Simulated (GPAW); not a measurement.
**Property calculation of CHP**

CHP (methylidynephosphane), SMILES C#P, computed with optPBE-vdW/sz(dzp), RKS, scalar-relativistic datasets (GPAW 26.7.0).

The geometry comes from this level: GFN2-xTB.

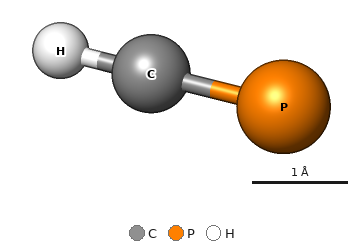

Fig. 1: The structure as given in the input (ball-and-stick view, seen at a tilt). Bond lengths as drawn: C–H 1.06 Å and C–P 1.55 Å.

### Input (run_sp.py)
```python
from ase.io import read
from gpaw import GPAW
from gpaw.utilities.adjust_cell import adjust_cell

system = read('run.sdf')
adjust_cell(system, 5.0, h=0.16)

calc = GPAW(mode='lcao',
            basis='sz(dzp)',
            xc={'name': 'optPBE-vdW', 'backend': 'libvdwxc'},
            symmetry='off',
            maxiter=60,
            h=0.16,
            txt='-')
system.calc = calc

energy = system.get_potential_energy()
print(f'Energy = {energy:.5f} eV')
forces = system.get_forces()
print('Forces (eV/Ang)')
for symbol, f in zip(system.symbols, forces):
    print(f'{symbol:2} {f[0]:9.4f} {f[1]:9.4f} {f[2]:9.4f}')
homo, lumo = calc.get_homo_lumo()
print(f'HOMO: {homo:.3f} eV')
print(f'LUMO                    {lumo:.3f} eV')
print(f'Gap: {lumo - homo:.3f} eV')
```

### File run.sdf
```

     RDKit          3D

  3  2  0  0  0  0  0  0  0  0999 V2000
   -0.1371    0.0598   -0.0664 C   0  0  0  0  0  0  0  0  0  0  0  0
    1.1492   -0.5127    0.5742 P   0  0  0  0  0  0  0  0  0  0  0  0
   -1.0121    0.4528   -0.5078 H   0  0  0  0  0  0  0  0  0  0  0  0
  2  1  3  0
  3  1  1  0
M  END
$$$$
```

Hardware: 1 thread of Intel Xeon @ 2.50GHz (Skylake/Cascade Lake), 192 GiB of memory available, shared host.

Launched with:
```bash
python run_sp.py > run_sp.log
```

### Log
```
__  _  _
 | _ |_)|_||  |
 |__||  | ||/\| - 26.7.0

units:  Angstrom and eV
cores:  1
OpenMP: False

Versions:
  Python: 3.12.14
  ASE:    3.29.0
  Numpy:  2.5.5
  Scipy:  1.18.1
  Libxc:  7.0.0

        _gpaw.cpython-312-x86_64-linux-gnu.so

Input parameters:
  mode=LCAO(),
  basis={'default': 'sz(dzp)'},
  h=0.16,
  maxiter=60,
  symmetry=Symmetry(point_group=False, time_reversal=False),
  xc=XC(name='optPBE-vdW', backend='libvdwxc')
        .------------------------------.
       /|                              |
      / |                              |
     /  |                              |
    /   |                              |
   /    |                              |
  /     |                              |
 *      |                              |
 |      |                              |
 |      |                              |
 |      |             P                |
 |      |         H C                  |
 |      |                              |
 |      |                              |
 |      .------------------------------.
 |     /                              /
 |    /                              /
 |   /                              /
 |  /                              /
 | /                              /
 |/                              /
 *------------------------------*

Atoms  # Å, Bohr magnetons
|   | symbol |        x |        y |        z |    initial magnetic moments |
|---|--------|----------|----------|----------|-----------------------------|
| 0 |      C | 6.194350 | 5.849750 | 5.660400 | ( 0.0000,  0.0000,  0.0000) |
| 1 |      P | 7.480650 | 5.277250 | 6.301000 | ( 0.0000,  0.0000,  0.0000) |
| 2 |      H | 5.319350 | 6.242750 | 5.219000 | ( 0.0000,  0.0000,  0.0000) |

Unit cell  # Å
| periodic |         x |         y |         z |   lengths |    angles |
|----------|-----------|-----------|-----------|-----------|-----------|
|       no | 12.800000 |  0.000000 |  0.000000 | 12.800000 | 90.000000 |
|       no |  0.000000 | 11.520000 |  0.000000 | 11.520000 | 90.000000 |
|       no |  0.000000 |  0.000000 | 11.520000 | 11.520000 | 90.000000 |

Number of symmetries: 1
Symmetry operations  # r_c * U_cc + t_c -> r_c
|   | kind |            matrix            |
|---|------|------------------------------|
| 0 |  E   |  1, 0, 0,  0, 1, 0,  0, 0, 1 |

BZ-sampling:
  Number of BZ points: 1
  Number of IBZ points: 1

  Monkhorst-Pack size: [1, 1, 1]
  Monkhorst-Pack shift: [0, 0, 0]

K-points  # in reciprocal-cell coordinates
|   |                                coordinates |     weight |
|---|--------------------------------------------|------------|
| 0 | (  0.00000000,   0.00000000,   0.00000000) | 1.00000000 |

basis functions: 9
Spin-components: 1 (collinear spins)
Bands:           9
Projectors:      13
Spin-degeneracy: 2
Datatype:        <class 'float'>

  Storage: CPU
  Wave functions: 648 bytes (648 per core)

Parallelization:
  kpt:    1
  domain: 1
  band:   1

Density:
  Valence electrons: 10.0
  Components: 1
  Grid points: [80 72 72]
  Charge: 0.0  # |e|

Potential:
  Grid points: [80 72 72]

species:
  C:
    name:    Carbon
    Z:       6.0
    valence: 4
    core:    2
    charge:  0.0  # [|e|]
    file:    C.PBE.gz
    compensation charges:
      type: gauss
      rc: 0.20  # [Å]
      lmax: 2
    cutoffs:
      filter: 1.14  # [Å]
      core: 1.14  # [Å]
    projectors
    | kind |    occ | energy [eV] | rcut [Å] |
    |------|--------|-------------|----------|
    |   2s |  2.000 |     -13.751 |    0.635 |
    |   2p |  2.000 |      -5.284 |    0.635 |
    |    s |        |      13.461 |    0.635 |
    |    p |        |      21.927 |    0.635 |
    |    d |        |       0.000 |    0.635 |

    LCAO basis set for C:
      Name: sz(dzp)
      File: C.dzp.basis.gz
      Number of radial functions: 2
      Number of spherical harmonics: 4
        l=0, rc=5.5469 Bohr: 2s-sz confined orbital
        l=1, rc=6.6719 Bohr: 2p-sz confined orbital
      Number of RI-basis functions 0

  P:
    name:    Phosphorus
    Z:       15.0
    valence: 5
    core:    10
    charge:  0.0  # [|e|]
    file:    P.PBE.gz
    compensation charges:
      type: gauss
      rc: 0.30  # [Å]
      lmax: 2
    cutoffs:
      filter: 1.69  # [Å]
      core: 1.81  # [Å]
    projectors
    | kind |    occ | energy [eV] | rcut [Å] |
    |------|--------|-------------|----------|
    |   3s |  2.000 |     -13.968 |    0.953 |
    |   3p |  3.000 |      -5.506 |    0.953 |
    |    s |        |      13.244 |    0.953 |
    |    p |        |      21.705 |    0.953 |
    |    d |        |       0.000 |    0.953 |

    LCAO basis set for P:
      Name: sz(dzp)
      File: P.dzp.basis.gz
      Number of radial functions: 2
      Number of spherical harmonics: 4
        l=0, rc=6.0938 Bohr: 3s-sz confined orbital
        l=1, rc=7.7031 Bohr: 3p-sz confined orbital
      Number of RI-basis functions 0

  H:
    name:    Hydrogen
    Z:       1.0
    valence: 1
    core:    0
    charge:  0.0  # [|e|]
    file:    H.PBE.gz
    compensation charges:
      type: gauss
      rc: 0.15  # [Å]
      lmax: 2
    cutoffs:
      filter: 0.85  # [Å]
      core: 0.53  # [Å]
    projectors
    | kind |    occ | energy [eV] | rcut [Å] |
    |------|--------|-------------|----------|
    |   1s |  1.000 |      -6.494 |    0.476 |
    |    s |        |      20.717 |    0.476 |
    |    p |        |       0.000 |    0.476 |

    LCAO basis set for H:
      Name: sz(dzp)
      File: H.dzp.basis.gz
      Number of radial functions: 1
      Number of spherical harmonics: 1
        l=0, rc=6.4219 Bohr: 1s-sz confined orbital
      Number of RI-basis functions 0

Reference energy: -10343.031936  # eV

eigensolver:
  <gpaw.new.lcao.eigensolver.LCAOEigensolver object at 0x74c35f38b290>
density mixing:
  MSR1-Mixer
  Pratt-step length: 0.05
  Maximum mixing coefficient: 0.75
  Old densities: 10
  SVD Regularization: 0.005
  Good broyden scale: 1.0
  Trust region scale: 1.0
  Backstep threshold: 4.0
  History deletion threshold: 6.0
  Fourier metric: weight=20.0, sigma=0.015

occupation numbers:
  # Zero width

FastPoissonSolver using
    Stencil: 6*3+1=19 point O(h^6) finite-difference Laplacian
    FFT axes: []
    FST axes: [np.int64(1), np.int64(2), np.int64(0)]

xc functional:
  name: vdW-optPBE with libvdwxc
  Mode: serial
  Semilocal: GGA_X_OPTPBE_VDW+LDA_C_PW with 2 nearest neighbor stencil
  Corresponding non-local functional: vdW-DF
  Local blocksize: 160 x 144 x 144
  PAW datasets: PBE
interpolation: tri-quintic # 5. degree polynomial

        .------------------------------.
       /|                              |
      / |                              |
     /  |                              |
    /   |                              |
   /    |                              |
  /     |                              |
 *      |                              |
 |      |                              |
 |      |                              |
 |      |             P                |
 |      |         H C                  |
 |      |                              |
 |      |                              |
 |      .------------------------------.
 |     /                              /
 |    /                              /
 |   /                              /
 |  /                              /
 | /                              /
 |/                              /
 *------------------------------*

Atoms  # Å, Bohr magnetons
|   | symbol |        x |        y |        z |    initial magnetic moments |
|---|--------|----------|----------|----------|-----------------------------|
| 0 |      C | 6.194350 | 5.849750 | 5.660400 | ( 0.0000,  0.0000,  0.0000) |
| 1 |      P | 7.480650 | 5.277250 | 6.301000 | ( 0.0000,  0.0000,  0.0000) |
| 2 |      H | 5.319350 | 6.242750 | 5.219000 | ( 0.0000,  0.0000,  0.0000) |

Unit cell  # Å
| periodic |         x |         y |         z |   lengths |    angles |
|----------|-----------|-----------|-----------|-----------|-----------|
|       no | 12.800000 |  0.000000 |  0.000000 | 12.800000 | 90.000000 |
|       no |  0.000000 | 11.520000 |  0.000000 | 11.520000 | 90.000000 |
|       no |  0.000000 |  0.000000 | 11.520000 | 11.520000 | 90.000000 |

Number of symmetries: 1
Symmetry operations  # r_c * U_cc + t_c -> r_c
|   | kind |            matrix            |
|---|------|------------------------------|
| 0 |  E   |  1, 0, 0,  0, 1, 0,  0, 0, 1 |

BZ-sampling:
  Number of BZ points: 1
  Number of IBZ points: 1

  Monkhorst-Pack size: [1, 1, 1]
  Monkhorst-Pack shift: [0, 0, 0]

K-points  # in reciprocal-cell coordinates
|   |                                coordinates |     weight |
|---|--------------------------------------------|------------|
| 0 | (  0.00000000,   0.00000000,   0.00000000) | 1.00000000 |

basis functions: 9
Spin-components: 1 (collinear spins)
Bands:           9
Projectors:      13
Spin-degeneracy: 2
Datatype:        <class 'float'>

  Storage: CPU
  Wave functions: 648 bytes (648 per core)

Parallelization:
  kpt:    1
  domain: 1
  band:   1

Density:
  Valence electrons: 10.0
  Components: 1
  Grid points: [80 72 72]
  Charge: 0.0  # |e|

Potential:
  Grid points: [80 72 72]

species:
  C:
    name:    Carbon
    Z:       6.0
    valence: 4
    core:    2
    charge:  0.0  # [|e|]
    file:    C.PBE.gz
    compensation charges:
      type: gauss
      rc: 0.20  # [Å]
      lmax: 2
    cutoffs:
      filter: 1.14  # [Å]
      core: 1.14  # [Å]
    projectors
    | kind |    occ | energy [eV] | rcut [Å] |
    |------|--------|-------------|----------|
    |   2s |  2.000 |     -13.751 |    0.635 |
    |   2p |  2.000 |      -5.284 |    0.635 |
    |    s |        |      13.461 |    0.635 |
    |    p |        |      21.927 |    0.635 |
    |    d |        |       0.000 |    0.635 |

    LCAO basis set for C:
      Name: sz(dzp)
      File: C.dzp.basis.gz
      Number of radial functions: 2
      Number of spherical harmonics: 4
        l=0, rc=5.5469 Bohr: 2s-sz confined orbital
        l=1, rc=6.6719 Bohr: 2p-sz confined orbital
      Number of RI-basis functions 0

  P:
    name:    Phosphorus
    Z:       15.0
    valence: 5
    core:    10
    charge:  0.0  # [|e|]
    file:    P.PBE.gz
    compensation charges:
      type: gauss
      rc: 0.30  # [Å]
      lmax: 2
    cutoffs:
      filter: 1.69  # [Å]
      core: 1.81  # [Å]
    projectors
    | kind |    occ | energy [eV] | rcut [Å] |
    |------|--------|-------------|----------|
    |   3s |  2.000 |     -13.968 |    0.953 |
    |   3p |  3.000 |      -5.506 |    0.953 |
    |    s |        |      13.244 |    0.953 |
    |    p |        |      21.705 |    0.953 |
    |    d |        |       0.000 |    0.953 |

    LCAO basis set for P:
      Name: sz(dzp)
      File: P.dzp.basis.gz
      Number of radial functions: 2
      Number of spherical harmonics: 4
        l=0, rc=6.0938 Bohr: 3s-sz confined orbital
        l=1, rc=7.7031 Bohr: 3p-sz confined orbital
      Number of RI-basis functions 0

  H:
    name:    Hydrogen
    Z:       1.0
    valence: 1
    core:    0
    charge:  0.0  # [|e|]
    file:    H.PBE.gz
    compensation charges:
      type: gauss
      rc: 0.15  # [Å]
      lmax: 2
    cutoffs:
      filter: 0.85  # [Å]
      core: 0.53  # [Å]
    projectors
    | kind |    occ | energy [eV] | rcut [Å] |
    |------|--------|-------------|----------|
    |   1s |  1.000 |      -6.494 |    0.476 |
    |    s |        |      20.717 |    0.476 |
    |    p |        |       0.000 |    0.476 |

    LCAO basis set for H:
      Name: sz(dzp)
      File: H.dzp.basis.gz
      Number of radial functions: 1
      Number of spherical harmonics: 1
        l=0, rc=6.4219 Bohr: 1s-sz confined orbital
      Number of RI-basis functions 0

Reference energy: -10343.031936  # eV

eigensolver:
  <gpaw.new.lcao.eigensolver.LCAOEigensolver object at 0x74c35f203290>
density mixing:
  MSR1-Mixer
  Pratt-step length: 0.05
  Maximum mixing coefficient: 0.75
  Old densities: 10
  SVD Regularization: 0.005
  Good broyden scale: 1.0
  Trust region scale: 1.0
  Backstep threshold: 4.0
  History deletion threshold: 6.0
  Fourier metric: weight=20.0, sigma=0.015

occupation numbers:
  # Zero width

FastPoissonSolver using
    Stencil: 6*3+1=19 point O(h^6) finite-difference Laplacian
    FFT axes: []
    FST axes: [np.int64(1), np.int64(2), np.int64(0)]

xc functional:
  name: vdW-optPBE with libvdwxc
  Mode: serial
  Semilocal: GGA_X_OPTPBE_VDW+LDA_C_PW with 2 nearest neighbor stencil
  Corresponding non-local functional: vdW-DF
  Local blocksize: 160 x 144 x 144
  PAW datasets: PBE
interpolation: tri-quintic # 5. degree polynomial

Initialization done in: 26.413 s

convergence criteria:
- Maximum [total energy] change in last 3 cyles: 0.0005 eV / valence electron
- Maximum integral of absolute [dens]ity change: 0.0001 electrons / valence electron
- Maximum integral of absolute [eigenst]ate change: 4e-08 eV^2 / valence electron
maximum number of iterations: 60

SCF iterations
|iter     |     time |      energy | eigst |  dens |
|---------|----------|-------------|-------|-------|
|iter:   1| 00:00:26 |  -23.306926 |      c|       |
|iter:   2| 00:00:35 |  -23.013861 |      c| -0.71 |
|iter:   3| 00:00:42 |  -22.622158 |      c| -0.80 |
|iter:   4| 00:00:49 |  -22.610801 |      c| -1.24 |
|iter:   5| 00:00:56 |  -22.600441 |      c| -1.42 |
|iter:   6| 00:01:03 |  -22.600379 |      c| -2.59 |
|iter:   7| 00:01:11 |  -22.600372c|      c| -3.01 |
|iter:   8| 00:01:18 |  -22.600372c|      c| -4.39c|

Converged in 8 steps
SCF loop duration: 51.334 s (6.417 s/step)
Energy contributions relative to reference atoms: (reference = -10343.031936)

Energy contributions:
  Kinetic:          -4.693572
  Coulomb:           2.096808
  Zero:              0.033801
  External:          0.000000
  Xc:              -20.037409
  Entropy:           0.000000
  Spinorbit:         0.000000
  ----------------------------
  Free energy:     -22.600372
  Extrapolated:    -22.600372

dipole moment: (0.049364, -0.021095, 0.023189)  # |e|*Ang

Fermi level: -5.610
Eigenvalues  # (at kpt = [0.000, 0.000, 0.000])
| band index |      eig [eV] | occ [0-2] |
|------------|---------------|-----------|
|          0 |       -19.579 |     2.000 |
|          1 |       -14.752 |     2.000 |
|          2 |        -9.666 |     2.000 |
|          3 |        -8.195 |     2.000 |
|          4 |        -8.195 |     2.000 |
|          5 |        -3.024 |     0.000 |
|          6 |        -3.024 |     0.000 |
|          7 |         2.592 |     0.000 |
|          8 |         9.343 |     0.000 |

Gap: 5.171 eV
Transition (v -> c):
  (s=0, k=0, n=4, [0.00, 0.00, 0.00]) -> (s=0, k=0, n=5, [0.00, 0.00, 0.00])
No difference between direct/indirect transitions
vacuum-level: 0.000  # V
Energy = -22.60037 eV

Forces  # eV/Ang
|        x |        y |        z |
|----------|----------|----------|
|  0.25993 | -0.12667 |  0.13334 |  # C    0
|  4.00053 | -1.78705 |  2.00383 |  # P    1
| -4.26162 |  1.90607 | -2.14656 |  # H    2

Force computation time: 0.110  # s
Forces (eV/Ang)
C     0.2599   -0.1267    0.1333
P     4.0005   -1.7870    2.0038
H    -4.2616    1.9061   -2.1466
HOMO: -8.195 eV
LUMO                    -3.024 eV
Gap: 5.171 eV
```

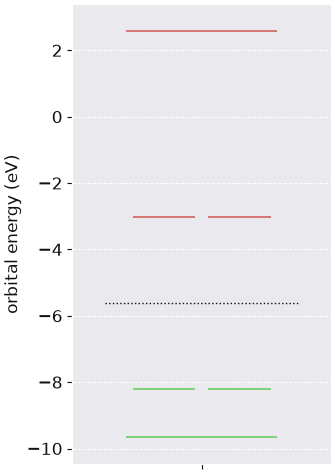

Fig. 2: Orbital energies near the frontier; the dotted line parts filled from empty levels, and levels within 0.02 eV of each other stand side by side. Highest filled −8.20 eV, lowest empty −3.02 eV, 5.18 eV apart.

### Summary

```csv
quantity,value
outcome,converged
energy relative to the program's reference atoms,−22.6004 eV
basis functions,9
largest force,5.138 eV/Å
HOMO,−8.20 eV
LUMO,−3.02 eV
dipole moment,0.28 D
wall time,79 s
peak memory,2.1 GiB
```

### Notes

Settings chosen away from the usual ones: nosym set to true.
